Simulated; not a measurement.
# N on Zr(0001): the work function

The potential energy of an electron, averaged over planes parallel to the surface, for a clean slab of Zr(0001) and one with N on its upper face (PBE). Zero is each slab's Fermi level.

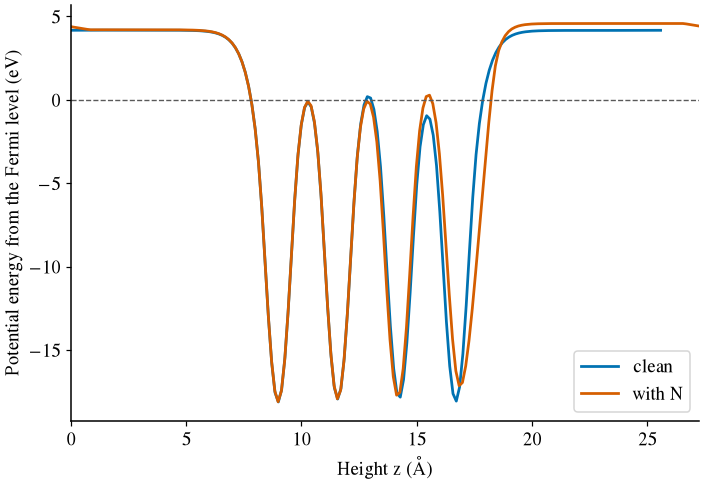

There is one N atom to 18.1 Å² of surface. N raises the work function of the covered face from 4.17 to 4.58 eV; the bare lower face of the same slab stays at 4.20 eV. A rise means that the layer carries a dipole with its negative end outwards, of 0.04 e Å for each adsorbate. The slopes at the cell's edges are the counter-step of the dipole correction.

Values given without a source come from calculations.

Run times and hardware (PBE, cutoff 420 eV), all on 4 threads of Arm Neoverse V2, shared host:

| run | formula | atoms | k-mesh | wall time |
| --- | --- | --- | --- | --- |
| relaxation of atoms | Zr | 4 | 12×12×1 | 11 s |
| relaxation of atoms and DOS | Zr8N | 18 | 6×6×1 | 5.7 min |
